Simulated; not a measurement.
# CsPbCl3 (model cell, started as cubic perovskite with Pb in the octahedra): following an unstable mode, part 3 of 3

Wanted: the energy along a soft mode of CsPbCl3 (model cell, started as cubic perovskite with Pb in the octahedra) and the structure at the end.

DFT PBEsol, scalar-relativistic, plane waves, PAW; PAW set soft_1.

So far. Step 5 (Energy along the mode, all amplitudes (two of the runs …): The lowest of the steps tried is the last one, at 0.6 Å, 10.3 meV/atom below the parent; the bottom of the well need not coincide with a step. Step 7 (The new phase in its own primitive cell): The largest force component left is 0.017 meV/Å and the pressure is -0.004 GPa, within the tolerances set. The cell now holds 34.41 Å³/atom. The relaxed cell has a = 7.775, c = 11.384 Å (conventional setting).

## Step 8: Modes of the new phase, k-mesh 6×6×6

A relaxed structure may still be a saddle point, so its zone-centre modes are computed. The response to a homogeneous field gives the Born charges and the dielectric tensor.

The input, input.yaml:

```yaml
crystal:
  lattice:
    - [-3.8875073506, 3.8875073506, 5.692225754]
    - [3.8875073506, -3.8875073506, 5.692225754]
    - [3.8875073506, 3.8875073506, -5.692225754]
  atoms:
    - { symbol: Cs, position: [0.75, 0.25, 0.5] }
    - { symbol: Cs, position: [0.25, 0.75, 0.5] }
    - { symbol: Pb, position: [0.0, 0.0, 0.0] }
    - { symbol: Pb, position: [0.5, 0.5, 0.0] }
    - { symbol: Cl, position: [0.8137497122, 0.3137497122, 0.1274994244] }
    - { symbol: Cl, position: [0.1862502878, 0.6862502878, 0.8725005756] }
    - { symbol: Cl, position: [0.75, 0.75, 0.0] }
    - { symbol: Cl, position: [0.25, 0.25, 0.0] }
    - { symbol: Cl, position: [0.3137497122, 0.1862502878, 0.5] }
    - { symbol: Cl, position: [0.6862502878, 0.8137497122, 0.5] }
kpoints:
  mp_grid: { grid: [6, 6, 6] }
hamiltonian:
  xc: pbesol
  pseudopotentials: { kind: paw, paw: { folder: soft_1 }, xc_functional: pbe }
scf:
  occupations: { method: fixed }
output:
  eigenvalues: true
phonons:
  method: dfpt
  dielectric: true
  rigid_motions: translations
```

Run with:

```console
> dft run input.yaml --threads 4 --pin off --max-ram 16384MiB --backend cpu --events-out ev --progress --plain --runs-dir out
```

Numbers of over 12 decimals in the logs are rounded to 6 here.

Log:

```text
[...]
Crystal: 10 atoms, lattice volume = 344.100 Å³
Basis set: ecut = 420 eV, 6695 PW (Γ), exchange–correlation on 108×108×108 points (8 copies of the dense FFT grid, shifted against one another)
Bands: 54, of which v1, the nominal top of the filled ones, is band 44 counted from 1 (43 counted from 0)
Symmetry: 16 space group operations
k-points: 112 of 216 (irreducible under 1 space group operation, time reversal used)
[...]
SCF iter   1: F=—  HF=-41068.563675 eV  |F-HF|=—  |Δ(HF+E_count)|=         —  Δρ=2.50e-2  dr2=5.12e0  ethr=3.10e-3  ⟨swp⟩=6.0  Hψ=22806  notcnv=0  defer=757
[...]
SCF iter  11: F=-41066.109794 eV  HF=-41066.109794 eV  |F-HF|=0.00e0  |Δ(HF+E_count)|=  3.49e-10  Δρ=6.63e-8  dr2=1.58e-11  ethr=1.00e-12  ⟨swp⟩=21.4  Hψ=51089  notcnv=0
SCF 1 converged in 11 iterations: F = -41066.109794 eV  dr2 = 1.58e-11
[...]
NSCF: frozen V_eff on 4 k-points
DFPT response loops at Γ: preconditioner auto → Resta (q_TF=auto, 2.174 Å⁻¹)  ε∞=5.4 (no band partly filled); β = 1.00, the filter's whole step (`scf.mixing.beta` (0.50) is not read by the response loops at its default; to damp them type it under 1.00, their step now; it binds the ground state too); Broyden in place of MSR1
── the response to a field inside a basis, on 6×6×6 k-points: an SCF that follows is theirs, and a resumed run solves both again ──
Bands: 45, of which v1, the nominal top of the filled ones, is band 44 counted from 1 (43 counted from 0)
k-points: 28 of 216
[...]
Eigensolver: Dense (28 Hₖ)
SCF iter   1: F=—  HF=-41065.709976 eV  |F-HF|=—  |Δ(HF+E_count)|=         —  Δρ=4.30e-4  dr2=2.38e-4  ethr=1.00e-1
[...]
SCF iter   5: F=-41065.710104 eV  HF=-41065.710103 eV  |F-HF|=1.64e-8  |Δ(HF+E_count)|=   6.02e-7  Δρ=1.43e-6  dr2=1.66e-8  ethr=4.13e-10
SCF 1 converged in 5 iterations: F = -41065.710104 eV  dr2 = 1.66e-8
[...]
SCF converged after 11 iterations
Free energy (F): -41066.109794 eV
[...]
Internal energy: -41066.109794 eV  (E = F + TS)
E sigma→0 (E₀):  -41066.109794 eV
Fermi energy:    3.810943 eV
[...]
--- Band table (eV; the first three rows and the last of 112) ---
  k-point 0: bands = [... 40 lower, 1.8423, 1.8704, 1.8704, 3.8109, 5.8968, 6.1701, 6.1701, 7.6849, ... 6 higher]
  k-point 1: bands = [... 40 lower, 1.7781, 1.8795, 1.9610, 3.4880, 6.0132, 6.2452, 6.8754, 7.9572, ... 6 higher]
  k-point 2: bands = [... 40 lower, 1.7094, 1.8926, 2.0232, 3.1678, 6.2471, 6.4240, 7.5638, 8.0630, ... 6 higher]
  k-point 111: bands = [... 40 lower, 1.7306, 1.8083, 2.4949, 3.0978, 6.5646, 6.5646, 6.8109, 8.7580, ... 6 higher]
--- Phonons (Γ-DFPT): 8 representative perturbations + reference, on 112 of 216 k-points (Σ response iterations 26) ---
  k mesh reduced under 1 symmetry operation, with k and −k counted as one. Each operation leaves every solved perturbation unchanged. A smaller set is not considered because the run solves the response to a homogeneous field
  ASR residual: 4.136e-5 → 0.000e0 eV/Å²; symmetrization residual: 1.869e-5 eV/Å²
  ASR residual per site (eV/Å²): 4.14e-5 4.14e-5 2.85e-5 2.85e-5 2.80e-5 2.80e-5 1.19e-5 1.19e-5 2.80e-5 2.80e-5
  Γ frequencies (cm⁻¹): -17.39 -17.39 0.00 0.00 0.00 27.92 27.92 47.05 47.05 48.16 52.16 52.33 52.33 60.74 60.74 78.41 80.03 82.71 92.35 92.87 92.87 101.55 101.55 106.73 112.29 115.67 115.67 200.73 201.40 246.12
  ε∞ (high-frequency dielectric tensor):
        3.809277     0.000000    -0.000000
        0.000000     3.809277    -0.000000
       -0.000000    -0.000000     4.115308
  softest optical mode at Γ: -17.39 cm⁻¹; the repairs (sum rule, projections) moved no ω² at Γ by more than (2.14 cm⁻¹)²
  Born effective charges Z* (e; rows j = field, columns β = displacement):
    site 0:
         1.24752    0.00000    0.00000
        -0.00000    1.24752    0.00000
         0.00000    0.00000    1.43287
    site 1:
         1.24752    0.00000    0.00000
        -0.00000    1.24752    0.00000
        -0.00000    0.00000    1.43287
    site 2:
         3.75448    0.42286   -0.00000
        -0.42286    3.75448   -0.00000
         0.00000   -0.00000    3.84696
    site 3:
         3.75448   -0.42286   -0.00000
         0.42286    3.75448   -0.00000
         0.00000   -0.00000    3.84696
    site 4:
        -2.12080    1.32584    0.00000
         1.32584   -2.12080    0.00000
        -0.00000    0.00000   -0.78158
    site 5:
        -2.12080    1.32584    0.00000
         1.32584   -2.12080    0.00000
         0.00000    0.00000   -0.78158
    site 6:
        -0.76040    0.00000   -0.00000
        -0.00000   -0.76040    0.00000
        -0.00000   -0.00000   -3.71667
    site 7:
        -0.76040    0.00000    0.00000
        -0.00000   -0.76040    0.00000
         0.00000    0.00000   -3.71667
    site 8:
        -2.12080   -1.32584    0.00000
        -1.32584   -2.12080    0.00000
        -0.00000    0.00000   -0.78158
    site 9:
        -2.12080   -1.32584    0.00000
        -1.32584   -2.12080   -0.00000
         0.00000    0.00000   -0.78158
  Z* charge neutrality: 2.792e-2 e pre-enforcement
  solved inside a basis spanned on kpoints, on 6×6×6 k-points, its susceptibility summed on 10×10×12: ε∞ is read to err by 1.0e-2, Z* by 2.2e-2 e (field_mesh: kpoints solves on kpoints); Z* is corrected for what the basis lacks
  optical modes at Γ without the LO–TO term, one row a degenerate level:
      ω (cm⁻¹)  modes    IR ((D/Å)²/amu)
        -17.39      2             0.0000
         27.92      2             1.4720
         47.05      2             0.0000
         48.16      1             0.0005
         52.16      1             0.0000
         52.33      2             0.3687
         60.74      2             2.6679
[...]
optical modes at Γ + LO–TO along q̂ = [1.0000, 0.0000, 0.0000]:
      ω (cm⁻¹)  modes    IR ((D/Å)²/amu)
[...]
optical modes at Γ + LO–TO along q̂ = [0.0000, 1.0000, 0.0000]:
      ω (cm⁻¹)  modes    IR ((D/Å)²/amu)
[...]
optical modes at Γ + LO–TO along q̂ = [0.0000, 0.0000, 1.0000]:
      ω (cm⁻¹)  modes    IR ((D/Å)²/amu)
[...]
78.41      1             0.0000
         80.03      1             0.0000
         85.98      1             0.0476
         92.35      1             0.0000
         92.87      2             0.0000
        101.55      2             0.1199
        106.73      1             0.0000
        115.67      2            36.8845
        200.73      1             0.0000
        201.40      1             0.0000
        218.11      1            23.5308
        246.12      1             0.0000
```

Wall time 17 min (4 threads of Intel Xeon Platinum 8375C at 2.90GHz (Ice Lake), shared host); peak memory 7.9 GiB.

This step gave:

```
sum-rule residual before enforcement                    : 4.14e-5 eV/Å²
miss of the charge sum rule                             : 0.02792 e
estimated error of the dielectric tensor                : 0.01017
estimated error of the Born charges                     : 0.02250 e
point group                                             : 4/mmm
highest optical mode at the zone centre (no LO-TO term) : 246.1 cm⁻¹
lowest optical zone-centre mode                         : -17.39 cm⁻¹
mean high-frequency dielectric constant                 : 3.911
largest Born charge (third of the trace)                : 3.785 e
top of the zone-centre spectrum with the field          : 246.1 cm⁻¹
```

Without the LO-TO term. Patterns of degenerate modes are one choice out of their space. The modes at Γ (shares of kinetic energy by element, %) (negative means imaginary):

| mode | frequency (cm⁻¹) | symmetry | Cs % | Pb % | Cl % |
| --- | --- | --- | --- | --- | --- |
| 1 | -17.4 | Eg | 41 | 0 | 59 |
| 2 | -17.4 | Eg | 41 | 0 | 59 |
| 3 | 0.0 | acoustic | 30 | 46 | 24 |
| 4 | 0.0 | acoustic | 30 | 46 | 24 |
| 5 | 0.0 | acoustic | 30 | 46 | 24 |
| 6 | 27.9 | Eu | 56 | 13 | 31 |
| 7 | 27.9 | Eu | 56 | 13 | 31 |
| 8 | 47.0 | Eg | 59 | 0 | 41 |
| 9 | 47.0 | Eg | 59 | 0 | 41 |
| 10 | 48.2 | A2u | 52 | 39 | 9 |
| 11 | 52.2 | B2g | 99 | 0 | 1 |
| 12 | 52.3 | Eu | 12 | 19 | 69 |
| 13 | 52.3 | Eu | 12 | 19 | 69 |
| 14 | 60.7 | Eu | 3 | 34 | 63 |
| 15 | 60.7 | Eu | 3 | 34 | 63 |
| 16 | 78.4 | B1u | 0 | 0 | 100 |
| 17 | 80.0 | A1g | 0 | 0 | 100 |
| 18 | 82.7 | A2u | 18 | 3 | 79 |
| 19 | 92.3 | A1u | 0 | 100 | 0 |
| 20 | 92.9 | Eg | 0 | 0 | 100 |
| 21 | 92.9 | Eg | 0 | 0 | 100 |
| 22 | 101.5 | Eu | 0 | 70 | 30 |
| 23 | 101.5 | Eu | 0 | 70 | 30 |
| 24 | 106.7 | B2g | 1 | 0 | 99 |
| 25 | 112.3 | A2u | 0 | 12 | 88 |
| 26 | 115.7 | Eu | 0 | 17 | 83 |
| 27 | 115.7 | Eu | 0 | 17 | 83 |
| 28 | 200.7 | A2g | 0 | 0 | 100 |
| 29 | 201.4 | B1g | 0 | 0 | 100 |
| 30 | 246.1 | A2g | 0 | 0 | 100 |

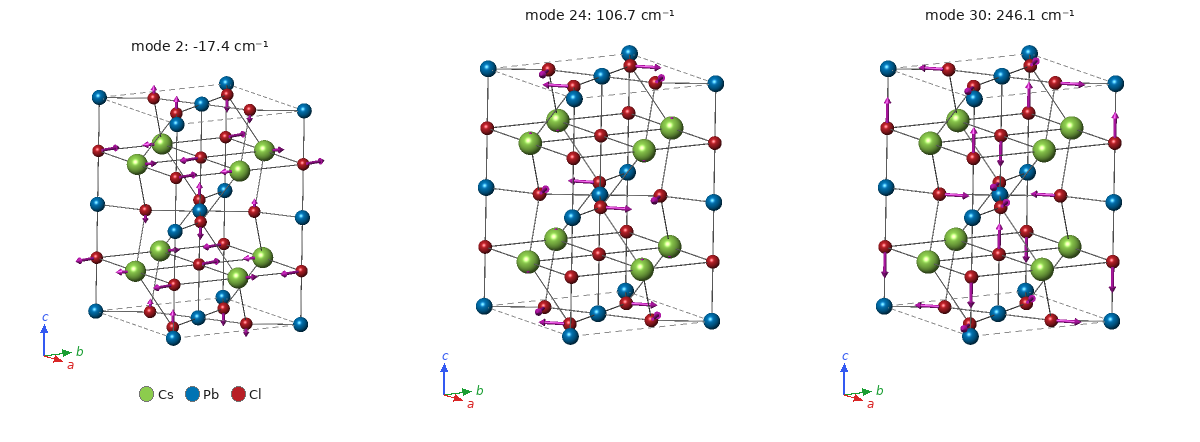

Displacement patterns of modes 2, 24 and 30 at Γ; arrows are exaggerated. Some periodic images of atoms are drawn too.

Optical modes at the zone centre, without and with the macroscopic field of the longitudinal modes; each column is sorted by frequency, so a row need not hold one and the same mode. Modes with and without the field, by row:

| rank among optical modes | no field (cm⁻¹) | q along (1, 0, 0) (cm⁻¹) | q along (0, 0, 1) (cm⁻¹) |
| --- | --- | --- | --- |
| 1 | -17.4 | -17.4 | -17.4 |
| 2 | -17.4 | -17.4 | -17.4 |
| 3 | 27.9 | 27.9 | 27.9 |
| 4 | 27.9 | 32.4 | 27.9 |
| 5 | 47 | 47 | 47 |
| 6 | 47 | 47 | 47 |
| 7 | 48.2 | 48.2 | 48.2 |
| 8 | 52.2 | 52.2 | 52.2 |
| 9 | 52.3 | 52.3 | 52.3 |
| 10 | 52.3 | 52.8 | 52.3 |
| 11 | 60.7 | 60.7 | 60.7 |
| 12 | 60.7 | 65.3 | 60.7 |
| 13 | 78.4 | 78.4 | 78.4 |
| 14 | 80 | 80 | 80 |
| 15 | 82.7 | 82.7 | 86 |
| 16 | 92.3 | 92.3 | 92.3 |
| 17 | 92.9 | 92.9 | 92.9 |
| 18 | 92.9 | 92.9 | 92.9 |
| 19 | 101.5 | 101.5 | 101.5 |
| 20 | 101.5 | 101.6 | 101.5 |
| 21 | 106.7 | 106.7 | 106.7 |
| 22 | 112.3 | 112.3 | 115.7 |
| 23 | 115.7 | 115.7 | 115.7 |
| 24 | 115.7 | 200.7 | 200.7 |
| 25 | 200.7 | 201.4 | 201.4 |
| 26 | 201.4 | 215.1 | 218.1 |
| 27 | 246.1 | 246.1 | 246.1 |

Born charge (rows field, columns displacement) (e), principal values of the symmetric part by kind of site:

| atom | atoms with these values | low | middle | high | mean |
| --- | --- | --- | --- | --- | --- |
| Cs1 | 2 | 1.25 | 1.25 | 1.43 | 1.31 |
| Pb3 | 2 | 3.75 | 3.75 | 3.85 | 3.79 |
| Cl5 | 4 | -3.45 | -0.80 | -0.78 | -1.67 |
| Cl7 | 2 | -3.72 | -0.76 | -0.76 | -1.75 |

In full for Cl7:

```
-0.76  0.00  0.00
 0.00 -0.76  0.00
 0.00  0.00 -3.72
```

High-frequency dielectric tensor:

```
3.81 0.00 0.00
0.00 3.81 0.00
0.00 0.00 4.12
```

Transverse modes; imaginary modes are left out. Lines of the infrared spectrum (strongest = 100):

| position (cm⁻¹) | lines merged | relative intensity |
| --- | --- | --- |
| 28 | 1 | 4.0 |
| 47 | 1 | 0.0 |
| 48 | 1 | 0.0 |
| 52 | 2 | 1.0 |
| 61 | 1 | 7.2 |
| 78 | 1 | 0.0 |
| 80 | 1 | 0.0 |
| 83 | 1 | 7.0 |
| 92 | 1 | 0.0 |
| 93 | 1 | 0.0 |
| 102 | 1 | 0.3 |
| 107 | 1 | 0.0 |
| 112 | 1 | 57 |
| 116 | 1 | 100 |
| 201 | 2 | 0.0 |
| 246 | 1 | 0.0 |

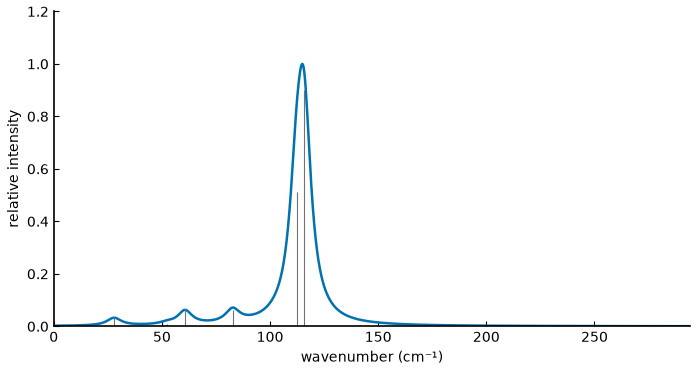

The infrared spectrum, broadened with Lorentzians of width 8 cm⁻¹; bars mark the lines.

Before it was imposed, the acoustic sum rule was missed by 4.1e-5 eV/Å² and the charge sum rule by 0.028 e. Small misses are needed for a sound result but don't prove that mesh and cutoff are converged. The lowest optical mode is imaginary, 17.4i cm⁻¹, so the energy falls along it.

## Step 9: Summary of results

```json
{"unstable mode of the parent": "q = (-0.5, -0.5, -0.5), 48i cm⁻¹", "depth at the lowest point sampled": "10.3 meV/atom", "largest atomic shift at that point": "0.6 Å", "space group reached (within 0.01 Å)": "I4/mcm", "energy gained over the parent (first relaxation, on the mesh of the frozen mode)": "14.5 meV/atom", "volume per atom, phase reached": "34.4 Å³", "gap on the k-mesh, phase reached": "2.09 eV", "lowest optical zone-centre mode, phase reached": "-17.4 cm⁻¹", "highest optical mode at the zone centre (no LO-TO term), phase reached": "246 cm⁻¹"}
```

Along this mode the structure falls into I4/mcm, 14.5 meV/atom below the parent. At the parent's cell the well is 10.29 meV/atom deep on the steps tried, with its lowest point at a shift of 0.6 Å. That is the last step tried, so the steps alone don't bracket the bottom of the well. Relaxing atoms and cell changes the gain by +4.23 meV/atom against the lowest step (energies at zero smearing). The new phase still has an imaginary mode at the zone centre of its cell, so it is a saddle point on the way to a lower structure. Of the 4 patterns followed to their end from this parent, this one reaches the lowest energy. Another end point lies within 1 meV/atom; how such a difference moves with mesh and cutoff was not tested. Each path keeps the symmetry of its pattern, so a lower phase may lie along a pattern not tried. Spin-orbit coupling is left out, which can matter for the heavy elements here. The PAW files were made for PBE and serve the other functionals too. The starting cell was built on a prototype and not taken from a measurement, so the phase need not exist.

[Logs are printed without paths, hosts, clocks, repeated set-up lines and the standing remarks that a program may print on its own settings, such as how far it seeks lower states.]

[Hosts, paths, dates, database ids (printed as entryN), source tags and the programs' standing remarks are cut or masked in the printed files.]
